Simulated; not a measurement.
# Simulated STM of Be(0001)-(√3×√3)R30°-As, fcc site

Aim: Tersoff-Hamann images and vacuum spectra of Be(0001)-(√3×√3)R30°-As, fcc site.

Main program and level: unnamed code; plane-wave DFT, r2SCAN, built-in PAW, in the first sound run; inputs show where later runs differ.

**1. Set-up**

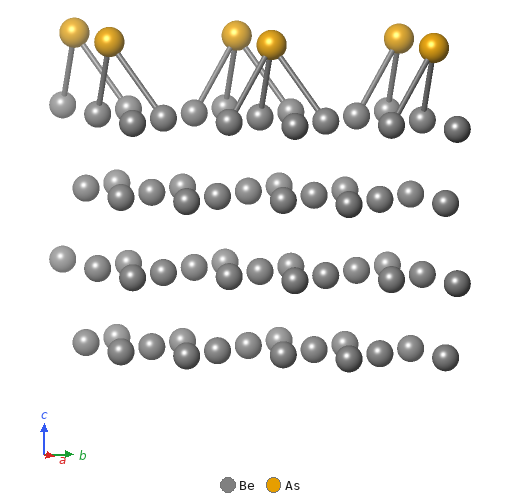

The cell as given, from the side, with the c axis up (beryllium grey, arsenic orange). 2×2×1 cells are drawn. Bonds to atoms that aren't drawn are left out. Some periodic images of atoms are drawn too.

The cell holds 13 atoms: 12 Be and 1 As. Cell: a = 3.966 Å, b = 3.966 Å, c = 24.132 Å, α = 90.0°, β = 90.0°, γ = 60.0°. Vacuum lies along c.

Structure file:

```cif
data_structure
_symmetry_space_group_name_H-M 'P 1'
_symmetry_Int_Tables_number 1
_cell_length_a 3.9664
_cell_length_b 3.9664
_cell_length_c 24.1317
_cell_angle_alpha 90.000
_cell_angle_beta 90.000
_cell_angle_gamma 60.000
_cell_volume 328.78
loop_
_atom_site_label
_atom_site_type_symbol
_atom_site_fract_x
_atom_site_fract_y
_atom_site_fract_z
_atom_site_occupancy
Be1 Be 0.00000 0.33333 0.35223 1
Be2 Be 0.33333 0.66667 0.35223 1
Be3 Be 0.66667 0.00000 0.35223 1
Be4 Be 0.00000 0.00000 0.42658 1
Be5 Be 0.33333 0.33333 0.42658 1
Be6 Be 0.66667 0.66667 0.42658 1
Be7 Be 0.00000 0.33333 0.50093 1
Be8 Be 0.33333 0.66667 0.50093 1
Be9 Be 0.66667 0.00000 0.50093 1
Be10 Be 0.00000 0.00000 0.57529 1
Be11 Be 0.33333 0.33333 0.57529 1
Be12 Be 0.66667 0.66667 0.57529 1
As13 As 0.33333 0.00000 0.64777 1
```

**2. Relaxing the slab**

The structure is relaxed first, because levels and dipoles at a surface follow the positions of the outer atoms.

Input file input.yaml:

```yaml
crystal:
  lattice:
    - [3.9663963493, 0.0, 0.0]
    - [1.9831981747, 3.435, 0.0]
    - [0.0, 0.0, 24.1317495328]
  atoms:
    - { symbol: Be, position: [0.0, 0.33333333, 0.3522330608] }
    - { symbol: Be, position: [0.33333333, 0.66666667, 0.3522330608] }
    - { symbol: Be, position: [0.66666667, 0.0, 0.3522330608] }
    - { symbol: Be, position: [0.0, 0.0, 0.4265838656] }
    - { symbol: Be, position: [0.33333333, 0.33333333, 0.4265838656] }
    - { symbol: Be, position: [0.66666667, 0.66666667, 0.4265838656] }
    - { symbol: Be, position: [0.0, 0.33333333, 0.5009346705] }
    - { symbol: Be, position: [0.33333333, 0.66666667, 0.5009346705] }
    - { symbol: Be, position: [0.66666667, 0.0, 0.5009346705] }
    - { symbol: Be, position: [0.0, 0.0, 0.5752854753] }
    - { symbol: Be, position: [0.33333333, 0.33333333, 0.5752854753] }
    - { symbol: Be, position: [0.66666667, 0.66666667, 0.5752854753] }
    - { symbol: As, position: [0.3333333333, 1.0, 0.6477669392] }
kpoints:
  mp_grid: { grid: [8, 8, 1] }
hamiltonian:
  xc: r2scan
scf:
  occupations: { method: fermi_dirac, width: 0.1 }
  convergence: { dr2_threshold: 1.0e-08 }
efield:
  axis: 3
  dipole_correction: true
  ramp_position: 0.97
  ramp_width: 0.06
relax:
  f_tol: 0.015
  max_steps: 90
  constraints: [{ sites: [0, 1, 2, 3, 4, 5] }]
output:
  write_potential: true
  write_density: true
  volumetric_format: npy
```

Command:

```sh
$ dft run input.yaml --threads 4 --pin off --max-ram 6144MiB --backend cpu --events-out ev --progress --plain --runs-dir out
```

Numbers of over 12 decimals in the logs are rounded to 6 here.

The log of the run:

```text
Engine: dft, aarch64-unknown-linux-gnu
Pseudopotentials: kind: paw
Pseudopotential: Be, paw, valence charge 2, recommended cutoff 500 eV (meta_gga), Be.paw
Pseudopotential: As, paw, valence charge 15, recommended cutoff 500 eV (meta_gga), As.paw
Functional definition: r2SCAN
  parameter k0 = 0.174
  parameter k1 = 0.065
  parameter a1 = 4.9479
  exchange = r2scan_x(k0 = k0, k1 = k1, a1 = a1)
  correlation = r2scan_c
Crystal: 13 atoms, lattice volume = 328.785 Å³
Basis set: ecut = 500 eV, 8337 PW (Γ), exchange–correlation on 120×120×720 points (64 copies of the dense FFT grid, shifted against one another)
Bands: 33, of which v1, the nominal top of the filled ones, is band 20 counted from 1 (19 counted from 0)
Symmetry: 6 space group operations
Space group: P31m (ITA 157), of the structure as read, at distance tolerance 6.9e-5 Å
k-points: 10 of 64 (time reversal used)
Non-local potential: Be, projectors of the file, l = 0: 2, l = 1: 2, l = 2: 1
Non-local potential: As, projectors of the file, l = 0: 2, l = 1: 2, l = 2: 3, l = 3: 1
PAW form: soft (Blöchl's): semilocal exchange-correlation on the pseudo side does not see the compensation charge
PAW frozen core: Be, regenerated for the run's functional (the file was generated under x = pbe(κ = 0.804, μ = 0.219515), c = pbe(β = 0.066725))
PAW frozen core: As, regenerated for the run's functional (the file was generated under x = pbe(κ = 0.804, μ = 0.219515), c = pbe(β = 0.066725))
PAW one-centre angular grid: Be, 302 points (default); XC on 255 of its mesh's 2635 points in the sphere
PAW one-centre angular grid: As, 590 points (default); XC on 160 Gauss nodes
Initial density: superposition of atomic densities (neutral atoms: chi_scale 0, normalization atom), corrected by the library's trained network
Initial wavefunctions: pseudopotential atomic-orbital guess
Functional: x = r2scan, c = r2scan; τ floored in thin density (d = 2e-4 eV/Å³)
SCF iter   1: F=—  HF=-5981.645911 eV  |F-HF|=—  |Δ(HF+E_count)|=         —  Δρ=5.59e-3  dr2=1.38e0  dr2_τ=2.81e-1  ethr=1.77e-3  p=0.072 e·Å  D=3.98e-2 V/Å  ΔV_dip=-0.96 eV  dr2_dipole=5.12e-1  V_vac-E_F(+/−)=4.46/5.42 eV  ⟨swp⟩=11.7  Hψ=2684  notcnv=0  defer=24
efield: sawtooth ramp at fractional position 0.9700 (set: `efield.ramp_position`, or a place that a band, a saddle search or an elastic batch's reference lends), width 0.0600; the density the first Hamiltonian is built on has a dipole p = 0.072 e·Å; the dipole correction subtracts the counter field D = 3.98e-2 V/Å, which shifts the + side's vacuum level by -0.96 eV against the − side's; the planar-averaged density in the ramp window peaks in size at 1.8e-5 e/Å³
preconditioner: auto → LDOS  [insulator: Δε(μ)=0.246 eV  Ē_g=8.996 eV  σ=0.100 eV  W_gap=0.53  n_scr=44 (ndim 8)  ℏωp=11.0 eV  f_vac=0.541  D(μ)=2.74/eV (n_scr^D=8)  ε∞_Penn≈2.5  β→1.0]
SCF iter   2: F=—  HF=-5981.617933 eV  |F-HF|=—  |Δ(HF+E_count)|=   2.80e-2  Δρ=2.37e-3  dr2=4.64e-2  dr2_τ=1.83e-3  ethr=1.77e-3  p=-0.014 e·Å  D=-7.84e-3 V/Å  ΔV_dip=0.19 eV  dr2_dipole=1.61e-2  V_vac-E_F(+/−)=5.44/5.25 eV  ⟨swp⟩=3.2  Hψ=631  notcnv=0  defer=41
SCF iter   3: F=—  HF=-5981.619721 eV  |F-HF|=—  |Δ(HF+E_count)|=   1.79e-3  Δρ=9.53e-4  dr2=2.34e-2  dr2_τ=4.41e-5  ethr=1.19e-4  p=0.007 e·Å  D=3.70e-3 V/Å  ΔV_dip=-0.09 eV  dr2_dipole=7.51e-3  V_vac-E_F(+/−)=5.21/5.30 eV  ⟨swp⟩=2.6  Hψ=639  notcnv=0  defer=41
SCF iter   4: F=—  HF=-5981.617897 eV  |F-HF|=—  |Δ(HF+E_count)|=   1.82e-3  Δρ=3.50e-4  dr2=3.67e-3  dr2_τ=2.12e-6  ethr=6.01e-5  p=0.007 e·Å  D=3.58e-3 V/Å  ΔV_dip=-0.09 eV  dr2_dipole=1.06e-3  V_vac-E_F(+/−)=5.23/5.32 eV  ⟨swp⟩=1.7  Hψ=334  notcnv=0  defer=41
SCF iter   5: F=—  HF=-5981.617735 eV  |F-HF|=—  |Δ(HF+E_count)|=   1.62e-4  Δρ=8.42e-5  dr2=8.43e-5  dr2_τ=5.12e-7  ethr=9.42e-6  p=0.004 e·Å  D=2.37e-3 V/Å  ΔV_dip=-0.06 eV  dr2_dipole=1.57e-5  V_vac-E_F(+/−)=5.26/5.32 eV  ⟨swp⟩=2.1  Hψ=351  notcnv=0  defer=41
SCF iter   6: F=—  HF=-5981.617756 eV  |F-HF|=—  |Δ(HF+E_count)|=   2.12e-5  Δρ=2.77e-5  dr2=4.22e-6  dr2_τ=7.12e-8  ethr=2.16e-7  p=0.004 e·Å  D=2.38e-3 V/Å  ΔV_dip=-0.06 eV  dr2_dipole=2.07e-7  V_vac-E_F(+/−)=5.26/5.32 eV  ⟨swp⟩=2.5  Hψ=534  notcnv=0  defer=41
SCF iter   7: F=—  HF=-5981.617798 eV  |F-HF|=—  |Δ(HF+E_count)|=   4.20e-5  Δρ=1.01e-5  dr2=1.27e-6  dr2_τ=1.12e-8  ethr=1.08e-8  p=0.004 e·Å  D=2.39e-3 V/Å  ΔV_dip=-0.06 eV  dr2_dipole=1.97e-7  V_vac-E_F(+/−)=5.26/5.32 eV  ⟨swp⟩=2.4  Hψ=576  notcnv=0  defer=41
SCF iter   8: F=—  HF=-5981.617798 eV  |F-HF|=—  |Δ(HF+E_count)|=   5.56e-7  Δρ=3.69e-6  dr2=9.87e-8  dr2_τ=1.22e-9  ethr=3.25e-9  p=0.004 e·Å  D=2.39e-3 V/Å  ΔV_dip=-0.06 eV  dr2_dipole=1.60e-8  V_vac-E_F(+/−)=5.26/5.32 eV  ⟨swp⟩=2.0  Hψ=479  notcnv=0  defer=41
SCF iter   9: F=—  HF=-5981.617798 eV  |F-HF|=—  |Δ(HF+E_count)|=   2.28e-8  Δρ=1.11e-6  dr2=1.21e-8  dr2_τ=8.54e-11  ethr=2.56e-11  p=0.004 e·Å  D=2.39e-3 V/Å  ΔV_dip=-0.06 eV  dr2_dipole=2.89e-9  V_vac-E_F(+/−)=5.26/5.32 eV  ⟨swp⟩=11.0  Hψ=2124  notcnv=0
SCF iter  10: F=-5981.617798 eV  HF=-5981.617798 eV  |F-HF|=5.29e-10  |Δ(HF+E_count)|=   3.64e-9  Δρ=2.90e-7  dr2=5.32e-10  dr2_τ=5.96e-12  ethr=2.56e-11  p=0.004 e·Å  D=2.39e-3 V/Å  ΔV_dip=-0.06 eV  dr2_dipole=7.34e-12  V_vac-E_F(+/−)=5.26/5.32 eV  ⟨swp⟩=9.2  Hψ=1840  notcnv=0
SCF 1 converged in 10 iterations: F = -5981.617798 eV  dr2 = 5.32e-10
  greatest PAW one-centre occupation: 0.999 electrons in one spin orbital (limit 2), on the As atom at site 12 (counted from 0), in its partial waves of l = 2
relax step   1: F+E_penalty+E_count = -5981.61779772 eV  Δ(F+E_penalty+E_count) = +0.000e0 eV  max|allowed force component| = 4.241e-1 eV/Å  Δτ_max = 0.0000 Å  (10 SCF iters, accepted)
Initial density: handed on by an earlier stage of this run
Initial wavefunctions: those handed on with the density
iter 1 solved again at ethr=5.93e-5 eV; its pass at ethr=3.10e-3 eV (dr2=2.31e-2 eV) is discarded
SCF iter   1: F=—  HF=-5981.648104 eV  |F-HF|=—  |Δ(HF+E_count)|=         —  Δρ=1.46e-3  dr2=1.62e-2  dr2_τ=5.59e-3  ethr=5.93e-5  p=0.004 e·Å  D=2.39e-3 V/Å  ΔV_dip=-0.06 eV  dr2_dipole=5.41e-4  V_vac-E_F(+/−)=5.24/5.30 eV  ⟨swp⟩=2.2  Hψ=1466  notcnv=0  defer=42
[...]
SCF iter   2: F=—  HF=-5981.637314 eV  |F-HF|=—  |Δ(HF+E_count)|=   1.10e-5  Δρ=7.24e-5  dr2=7.62e-5  dr2_τ=2.32e-7  ethr=3.28e-7  p=0.008 e·Å  D=4.47e-3 V/Å  ΔV_dip=-0.11 eV  dr2_dipole=6.52e-7  V_vac-E_F(+/−)=5.21/5.32 eV  ⟨swp⟩=3.4  Hψ=754  notcnv=0  defer=41
SCF iter   3: F=—  HF=-5981.637302 eV  |F-HF|=—  |Δ(HF+E_count)|=   1.24e-5  Δρ=2.09e-5  dr2=4.23e-6  dr2_τ=2.84e-8  ethr=1.95e-7  p=0.008 e·Å  D=4.63e-3 V/Å  ΔV_dip=-0.11 eV  dr2_dipole=2.07e-7  V_vac-E_F(+/−)=5.21/5.32 eV  ⟨swp⟩=2.6  Hψ=437  notcnv=0  defer=41
SCF iter   4: F=—  HF=-5981.637345 eV  |F-HF|=—  |Δ(HF+E_count)|=   4.30e-5  Δρ=5.41e-6  dr2=2.51e-7  dr2_τ=1.40e-9  ethr=1.08e-8  p=0.008 e·Å  D=4.63e-3 V/Å  ΔV_dip=-0.11 eV  dr2_dipole=1.88e-8  V_vac-E_F(+/−)=5.21/5.32 eV  ⟨swp⟩=2.3  Hψ=437  notcnv=0  defer=41
SCF iter   5: F=—  HF=-5981.637345 eV  |F-HF|=—  |Δ(HF+E_count)|=   1.75e-8  Δρ=2.22e-6  dr2=4.48e-8  dr2_τ=2.02e-10  ethr=6.44e-10  p=0.008 e·Å  D=4.63e-3 V/Å  ΔV_dip=-0.11 eV  dr2_dipole=1.93e-10  V_vac-E_F(+/−)=5.21/5.32 eV  ⟨swp⟩=2.6  Hψ=517  notcnv=0  defer=41
SCF iter   6: F=-5981.637345 eV  HF=-5981.637345 eV  |F-HF|=2.24e-9  |Δ(HF+E_count)|=   1.38e-8  Δρ=5.90e-7  dr2=4.26e-9  dr2_τ=1.53e-11  ethr=2.56e-11  p=0.008 e·Å  D=4.63e-3 V/Å  ΔV_dip=-0.11 eV  dr2_dipole=5.87e-10  V_vac-E_F(+/−)=5.21/5.32 eV  ⟨swp⟩=10.0  Hψ=1929  notcnv=0
SCF 4 converged in 6 iterations: F = -5981.637345 eV  dr2 = 4.26e-9
relax step   4: F+E_penalty+E_count = -5981.63734513 eV  Δ(F+E_penalty+E_count) = -1.086e-4 eV  max|allowed force component| = 3.248e-3 eV/Å  Δτ_max = 0.0045 Å  (6 SCF iters, accepted)
NSCF: frozen V_eff on 10 k-points
the band table was solved once a step of the walk had ended and its energy, with any forces and stress, was formed, with the checks that follow a solve (2652 applications of the Hamiltonian). They found nothing against the state; the energy, forces and stress were not computed again (output.eigenvalues in the input reference)
iter 1 solved again at ethr=1.09e-11 eV; its pass at ethr=3.10e-3 eV (dr2=4.27e-9 eV) is discarded
SCF iter   1: F=—  HF=-5981.637345 eV  |F-HF|=—  |Δ(HF+E_count)|=         —  Δρ=5.90e-7  dr2=4.27e-9  dr2_τ=1.53e-11  ethr=1.09e-11  p=0.008 e·Å  D=4.63e-3 V/Å  ΔV_dip=-0.11 eV  dr2_dipole=5.87e-10  V_vac-E_F(+/−)=5.21/5.32 eV  ⟨swp⟩=1.0  Hψ=1012  notcnv=0
efield: sawtooth ramp at fractional position 0.9700 (kept from the solve that this one continues, or follows in the run), width 0.0600; the density the first Hamiltonian is built on has a dipole p = 0.008 e·Å; the dipole correction subtracts the counter field D = 4.63e-3 V/Å, which shifts the + side's vacuum level by -0.11 eV against the − side's; the planar-averaged density in the ramp window peaks in size at 2.7e-7 e/Å³
preconditioner: auto → LDOS  [metal: Δε(μ)=0.048 eV  Ē_g=9.028 eV  σ=0.100 eV  W_gap=0.12  n_scr=44 (ndim 8)  ℏωp=11.0 eV  f_vac=0.539  D(μ)=3.40/eV (n_scr^D=10)  β→1.0]
SCF iter   2: F=-5981.637345 eV  HF=-5981.637345 eV  |F-HF|=7.28e-12  |Δ(HF+E_count)|=  7.30e-10  Δρ=3.28e-7  dr2=1.07e-9  dr2_τ=7.24e-12  ethr=1.09e-11  p=0.008 e·Å  D=4.63e-3 V/Å  ΔV_dip=-0.11 eV  dr2_dipole=3.95e-11  V_vac-E_F(+/−)=5.21/5.32 eV  ⟨swp⟩=9.2  Hψ=1843  notcnv=0
SCF 5 converged in 2 iterations: F = -5981.637345 eV  dr2 = 1.07e-9
NSCF: frozen V_eff on 10 k-points
the band table was solved once a step of the walk had ended and its energy, with any forces and stress, was formed, with the checks that follow a solve (1874 applications of the Hamiltonian). They found nothing against the state; the energy, forces and stress were not computed again (output.eigenvalues in the input reference)
WARN: The output density's exchange-correlation potential varies sharply where the density is thin. Do not read a vacuum level from v_tot or v_xc, or from such a field of the output density. On a cell that repeats whose density bears no net charge and no dipole along the vacuum's axis use v_es (v_loc + v_h of the components); under efield.dipole_correction with no amplitude use v_es + v_field, which holds any externa [...]
SCF converged after 2 iterations
Free energy (F): -5981.637345 eV
Harris-Foulkes:  -5981.637345 eV  (|F-HF|=7.28e-12)
Internal energy: -5981.526932 eV  (E = F + TS)
E sigma→0 (E₀):  -5981.582138 eV
Entropy (-TS):   -0.110413 eV (-8.493 meV/atom)
Fermi energy:    -0.449065 eV
Dipole field:    D = 0.004634 V/Å  (p = 0.008420 e·Å, saw-weighted, corrected)
Work function:   Φ+ = 5.2053 eV   Φ− = 5.3171 eV
Levels:          The Fermi level and band energies are counted from a zero that moves with the ramp; work functions are not
--- Per-component energies (eV) ---
  E_band       = -510.517370
  E_kinetic    = 338.011274
  E_local      = -17425.584445  (includes V_loc(G=0)·N_el)
  E_nonlocal   = -619.206415
  E_hartree    = 8659.221949
  E_xc         = -294.846534
  E_vxc        = -343.053471  (∫ρ·V_xc dr)
  E_paw        = -2577.486873  (= ΣΔE_a)
  E_vpaw       = 205.842655  (= ΣTr[D̂ρ^β])
  E_aug_tail   = -0.000009  (compensation charges beyond the density's cutoff)
  E_vtau       = 15.186549  (kinetic-family band-sum trace: ∫τ·v_τ [+ j·A + Jᵃ·Aᵃ] dr)
  E_efield     = 0.000020  (sawtooth field / dipole correction)
  E_vefield    = -0.157063  (∫n·V_field dr)
  E_ewald      = 5939.965834
  E_core_change = -1.601732  (= ΣΔE_core)
  E_smearing   = -0.110413  (= −TS)
  E_closure    = 0.000000  (closes the sum)
  Σ components = -5981.637345   (vs F -5981.637345, Δ=0.00e0)
--- Forces (eV/Å), atoms counted from 1 ---
  atom   1  Be    -0.07057617     0.12224152    -0.13769558
  atom   2  Be    -0.07057617    -0.12224152    -0.13769558
  atom   3  Be     0.14115235    -0.00000000    -0.13769558
  atom   4  Be    -0.06513077     0.00000000     0.13709397
  atom   5  Be     0.03256538     0.05640490     0.13709397
  atom   6  Be     0.03256538    -0.05640490     0.13709397
  atom   7  Be    -0.00156123     0.00270412    -0.00191508
  atom   8  Be    -0.00156123    -0.00270412    -0.00191508
  atom   9  Be     0.00312245    -0.00000000    -0.00191508
  atom  10  Be     0.00309597    -0.00000000     0.00143370
  atom  11  Be    -0.00154799    -0.00268119     0.00143370
  atom  12  Be    -0.00154799     0.00268119     0.00143370
  atom  13  As     0.00000000    -0.00000000     0.00323740
  max |Σ_I F_I| component: 1.16e-5 eV/Å
--- Band table (eV; the first three rows and the last of 10) ---
  k-point 0: bands = [... 16 lower, -1.2582, -1.0682, -1.0682, -0.8365, -0.4609, 0.2453, 0.2453, 1.1638, ... 9 higher]
  k-point 1: bands = [... 16 lower, -1.5792, -1.0756, -0.3379, -0.1459, 0.1052, 0.7429, 0.9536, 1.4798, ... 9 higher]
  k-point 2: bands = [... 16 lower, -2.3191, -1.8718, -1.1172, -0.4867, 0.7685, 1.7459, 2.2635, 2.4280, ... 9 higher]
  k-point 9: bands = [... 16 lower, -2.5111, -2.0180, -0.4710, -0.4131, 0.1908, 2.0712, 2.3289, 3.0024, ... 9 higher]
--- Relaxed structure (4 steps of the walk, 4 accepted, 0 SCFs on fresh bases) ---
  F+E_penalty+E_count = -5981.63734513 eV   max|allowed force component| = 3.248e-3 eV/Å
  atoms:
    - { symbol: Be, position: [-2.7755575615628914e-17, 0.333333, 0.3522330608] }
    - { symbol: Be, position: [0.333333, 0.666667, 0.3522330608] }
    - { symbol: Be, position: [0.666667, 0, 0.3522330608] }
    - { symbol: Be, position: [1.6666666309170175e-9, 0.0, 0.4265838656] }
    - { symbol: Be, position: [0.333333, 0.333333, 0.4265838656] }
    - { symbol: Be, position: [0.666666665, 0.666667, 0.4265838656] }
    - { symbol: Be, position: [-0.000761181, 0.334095, 0.501692] }
    - { symbol: Be, position: [0.333333, 0.665905, 0.501692] }
    - { symbol: Be, position: [0.667428, 0, 0.501692] }
    - { symbol: Be, position: [-0.00502548, 3.077801040521383e-19, 0.577370] }
    - { symbol: Be, position: [0.333333, 0.338359, 0.577370] }
    - { symbol: Be, position: [0.671692, 0.661641, 0.577370] }
    - { symbol: As, position: [0.333333, 1.000000, 0.650506] }
```

It took 32 s on 4 threads of Arm Neoverse V1, shared host; peak memory 1.2 GiB; 2.1 min of CPU time.

Relaxation path:

```
step  energy less that of the first step (eV)  largest force component (eV/Å)
   1                                   0.0000                          0.4241
   2                                  -0.0173                          0.0961
   3                                  -0.0194                          0.0174
   4                                  -0.0195                          0.0032
```

The run keeps the 6 symmetry operations that it works with, so distortions that break them were not tested.

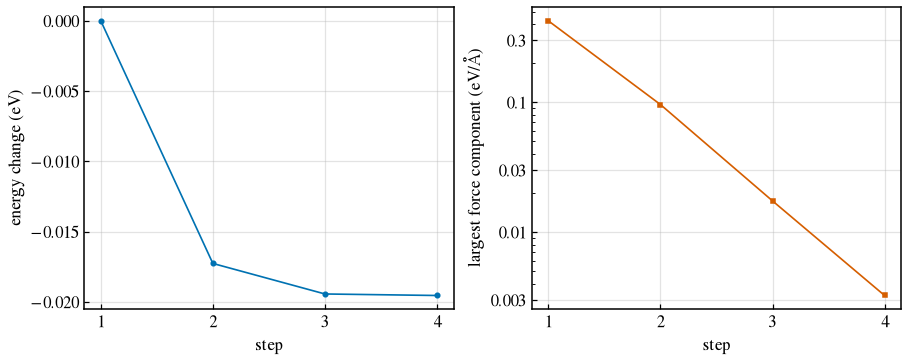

Energy and largest force along the relaxation.

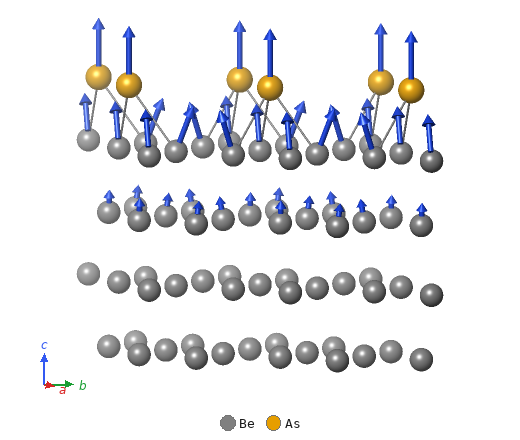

Displacements in the relaxation, exaggerated; the longest in the cell stands for 0.07 Å. Bonds to atoms that aren't drawn are left out. 2×2×1 cells are drawn. Some periodic images of atoms are drawn too.

The atoms that moved most (Å):

```
atom      dx      dy     dz  length
As13   0.000   0.000  0.066   0.066
Be11   0.010   0.017  0.050   0.054
Be12   0.010  -0.017  0.050   0.054
Be10  -0.020   0.000  0.050   0.054
 Be7  -0.002   0.003  0.018   0.019
 Be8  -0.002  -0.003  0.018   0.019
 Be9   0.003   0.000  0.018   0.019
```

This step gave:

```
energy at zero smearing        : -5981.5821 eV
work function, upper face      : 5.205 eV
work function, lower face      : 5.317 eV
dipole along the normal        : 0.008420 e·Å
step between the vacuum levels : -0.1118 eV
```

The relaxation took 4 steps and lowered the energy by 0.020 eV; the largest force on the free atoms ends at 0.0032 eV/Å.

The work function of the upper face is 5.21 eV.

(Continued in part 2 of 4.)

[Logs are printed without paths, hosts, clocks, repeated set-up lines and the standing remarks that a program may print on its own settings, such as how far it seeks lower states.]

[Hosts, paths, dates, database ids (printed as entryN), source tags and the programs' standing remarks are cut or masked in the printed files.]
